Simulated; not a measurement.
## Al2SSe monolayer: gap against applied field, fitted and tested on a withheld row

System: Al2SSe monolayer, 1 Se, 2 Al and 1 S in the cell. Cell as run: a = 3.640, b = 3.640, c = 22.818 Å, angles 90.0, 90.0, 120.0°, 4 atoms. From the study “Al2SSe monolayer in a perpendicular field”.

Method: plane-wave DFT, PBE-D3(BJ), built-in PAW; response to a field along the normal, atoms held. The program's warnings: xc potential rough in thin density. Semilocal functionals give gaps that are too small, and excitons are not included. The field series itself is without spin-orbit coupling.

The smaller of the gaps on the path and on the k-mesh, counted as 0 under 0.03 eV.

Results; the value marked ? is withheld:

| applied field (V/Å) | gap (eV) |
| --- | --- |
| -0.25 | 2.0497 |
| -0.03 | 2.0606 |
| 0 | 2.0619 |
| 0.03 | 2.0631 |
| 0.15 | ? |
| 0.25 | 2.0700 |

Q: What gap should the row at applied field = 0.15 V/Å hold? Fit a suitable law to the other rows.

**Law.** A field shifts band edges to first order where they sit on different layers and to second order through mixing, so the gap is fitted as a parabola in the field. In symbols, E_g = c0 + c1 F + c2 F², with gap in eV.

**Fit.** Least squares on 5 rows gives c0 = 2.06189, c1 = 0.040615 and c2 = -0.032582.

| applied field (V/Å) | computed | fit | computed − fit |
| --- | --- | --- | --- |
| -0.25 | 2.0497 | 2.04970 | 0.00000 |
| -0.03 | 2.0606 | 2.06064 | -0.00004 |
| 0 | 2.0619 | 2.06189 | 0.00001 |
| 0.03 | 2.0631 | 2.06308 | 0.00002 |
| 0.25 | 2.0700 | 2.07001 | -0.00001 |

The linear term is 0.0406 eV per V/Å and the quadratic one -0.0326 eV per (V/Å)².

**Prediction.** At applied field = 0.15 V/Å the law predicts 2.06725 eV. The computed value is 2.0672 eV, within one unit of its last digit of the prediction. The row lies between fitted rows, so this is an interpolation. The miss is of the size of the rounding of the printed values.

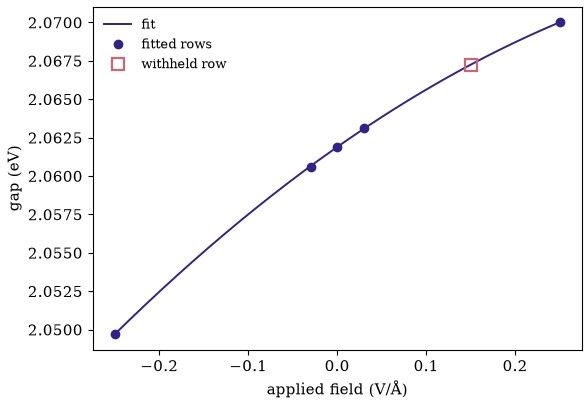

The rows, the fitted law and the withheld row.

Measured cost of this study's runs, whether or not they are used above (PBE-D3(BJ), Al2SeS, 4 atoms, k-mesh 18×18×1, cutoff 420 eV), all on 4 threads of Intel Xeon Platinum 8375C at 2.90GHz (Ice Lake), shared host:

| run | runs | wall time |
| --- | --- | --- |
| SCF, bands and DOS | 2 | 20 s each |
| SCF and bands | 4 | 6.3 to 7 s each |

[Hosts, paths, dates, database ids (printed as entryN), source tags and the programs' standing remarks are cut or masked in the printed files.]

[Maps of the electrostatic potential energy from the program leave out the sawtooth potential of an applied field or a dipole correction, so their vacuum need not be flat; planar profiles and work functions include it.]
